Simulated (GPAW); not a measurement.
# Li chain with a Ge atom bridging one bond: current against bias, fitted and tested on a withheld row

System: Li chain with a Ge atom bridging one bond, 10 Li and 1 Ge in the cell. Cell as run: a = 9.000, b = 9.000, c = 29.700 Å, angles 90.0, 90.0, 90.0°, 11 atoms. From the study “Ballistic transport through a Li chain with a Ge atom bridging one bond, cheap and dear”.

Method: GPAW LCAO, PAW setups; Landauer transmission from Green's functions with principal layers (ASE), zero bias; GPAW LCAO, PAW setups; Landauer transmission from Green's functions with principal layers (ASE), zero bias (GPAW 26.7.0). Settings shared by all rows: DZP basis, PBE, grid spacing 0.2 Å, smearing width 0.1 eV, energies (-2, 2, 0.05) eV, broadening 0.0001 eV, 1×1×3 SCF mesh, 13 k-points along the leads, period 8.85 Å, temperature 500 K. The geometry was built from estimated bond lengths and not relaxed, so the numbers describe this model structure. The currents use the zero-bias T(E) throughout, which holds only while the bias is small against the distance to the nearest feature.

Current through one cell, from the zero-bias transmission. not self-consistent under bias; the bias window is split evenly.

Results; the value marked ? is withheld:

```tsv
bias (V)	current (μA)
0.1	5.78
0.2	11.50
0.5	27.68
1	47.51
1.5	?
2	82.16
```

**Question.** Fit the rows given and predict the current at bias = 1.5 V.

**Law.** With a transmission fixed at zero bias and a window split evenly, the current is odd in the bias: the first term is the conductance and the next ones follow the change of the transmission across the window. In symbols, I = c1 V + c3 V³ + c5 V⁵, with current in μA.

**Fit.** Least squares on 5 rows gives c1 = 58.3808, c3 = -13.043 and c5 = 2.1794.

```tsv
bias (V)	computed	fit	computed − fit
0.1	5.78	5.825	-0.045
0.2	11.50	11.573	-0.073
0.5	27.68	27.628	0.052
1	47.51	47.517	-0.007
2	82.16	82.158	0.002
```

In this fit the linear term is a conductance of 0.753 G₀ (G₀ = 77.48 μS).

**Prediction.** At bias = 1.5 V the law predicts 60.101 μA. The computed value is 70.22 μA, 10.119 above the prediction (16.8 % of it). The row lies between fitted rows, so this is an interpolation. The miss is 230 times the rms residual of the fit, 0.045.

So the prediction fails: the law follows the fitted rows but not this one.

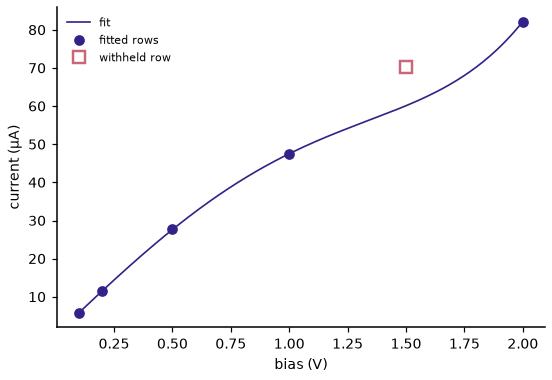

The rows, the fitted law and the withheld row.

Measured cost: 49 s on 1 thread of Arm Neoverse N1, shared host (GPAW, transmission, PBE, LCAO, Li10Ge, 11 atoms, k-mesh 1×1×3, basis dzp, transverse mesh 1×1).

[Logs are printed without paths, hosts, clocks, repeated set-up lines and the standing remarks that a program may print on its own settings, such as how far it seeks lower states.]

[Hosts, paths, dates, database ids (printed as entryN), source tags and the programs' standing remarks are cut or masked in the printed files.]
